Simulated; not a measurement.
# Formation energy of H_i in BN

An H interstitial, placed behind an N atom, on its antibonding side (H_i) in BN (F4̄3m), in a supercell of 128 atoms. The energies are r²SCAN results of an electronic-structure code. Formation energies are given with chemical potentials of the pure elements. The solid line is the lowest formation energy, dotted lines continue each charge state, and the slope is the charge.

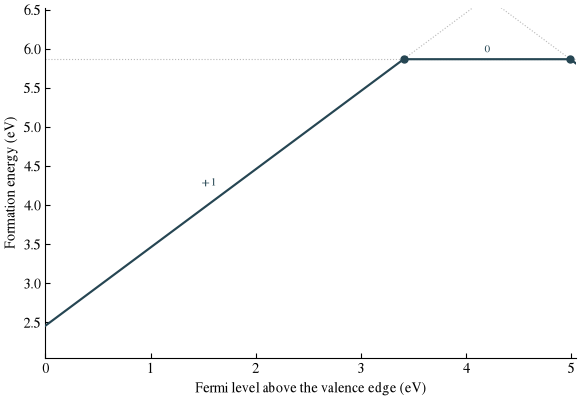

As the Fermi level rises through the gap, the lowest state goes +1 → 0 → −1. The transition levels are ε(+1/0) = 3.41 eV and ε(0/−1) = 4.99 eV, counted from the valence edge. ε(0/−1) lies so close to a band edge that a cell of 128 atoms can't tell it from a shallow level.

Charge states from +1 to −1 were run. Only this site was run; in some charge states another one may be lower. The corrections for finite cell size reach 0.36 eV. The gap is 5.04 eV in r²SCAN, as a rule still less than the measured one. The chemical potential of H is that of the pure element; where a compound with the host's elements holds it more firmly, the true limit is lower, which raises all these energies alike and leaves the levels alone.

Values given without a source come from calculations.

Wall times in the study that this comes from, which may hold more runs than are used here, all on 4 threads of Arm Neoverse V2, shared host:

| run | level | formula | atoms | charge | k-mesh | cutoff | runs | wall time |
| --- | --- | --- | --- | --- | --- | --- | --- | --- |
| relaxation of atoms | r2SCAN | B64HN64 | 129 | -1 | 1×1×1 | 500 eV | 1 | 4.4 min |
| relaxation of atoms | r2SCAN, spin-polarised | B64HN64 | 129 | 0 | 1×1×1 | 500 eV | 1 | 9.2 min |
| relaxation of atoms | r2SCAN | B64HN64 | 129 | +1 | 1×1×1 | 500 eV | 1 | 3.3 min |
| relaxation of atoms | r2SCAN | BN | 2 in the unit cell | 0 | 1×1×1 | 500 eV | 1 | 58 s |
| SCF and bands | r2SCAN | BN | 2 | 0 | 13×13×13 | 500 eV | 2 | 1.8 s each |
| SCF, from a saved state | r2SCAN | B64HN64 | 129 | -1 | 2×2×2 | 500 eV | 1 | 2.4 min |
| SCF, from a saved state | r2SCAN, spin-polarised | B64HN64 | 129 | 0 | 2×2×2 | 500 eV | 2 | 4.9 to 5.5 min each |
| SCF and fields at the nuclei, from a saved state | r2SCAN, spin-polarised | B64HN64 | 129 | 0 | 2×2×2 | 500 eV | 1 | 5.3 min |
| SCF, from a saved state | r2SCAN | B64HN64 | 129 | +1 | 2×2×2 | 500 eV | 1 | 2.6 min |
| SCF | r2SCAN | BN | 128 | 0 | 2×2×2 | 500 eV | 1 | 66 s |
| place-levels (post-processing) | r2SCAN | B64HN64 | 129 | 0 | – | – | 1 | 0.56 s |

Each time is that of one step. Some steps read the files of earlier runs, which need not all be listed here.
